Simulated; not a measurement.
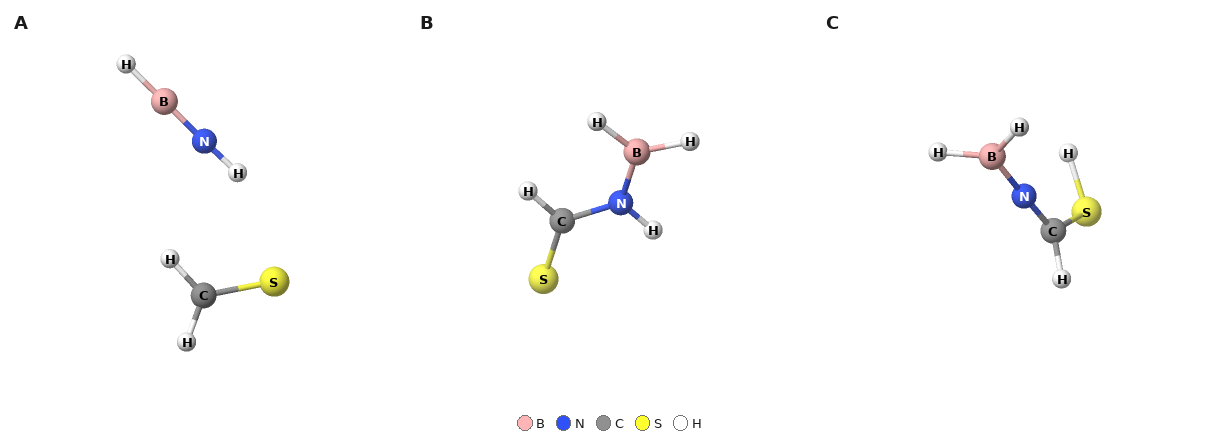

3 stationary structures of one formula. Geometries: PBE0-D4/def2-TZVP. Electronic energies: RHF-CCSD(T) (frozen core)/def2-TZVPP, without zero-point energy. No frequency run is at hand to confirm each as a minimum. Each is one conformer, not always the lowest.

Which is lowest in energy, and by how much?

B is lowest (Cs); C lies 13.6 kcal/mol above it (Cs), A lies 30.4 kcal/mol above it (Cs).

Run times: 3 timed runs behind this (CCSD(T)/def2-TZVPP; inputs of 8 atoms) needed 48 to 54 s of wall time each, on 2 threads of Arm Neoverse V1. The hosts were shared, so the times are rough. The program was a development build.
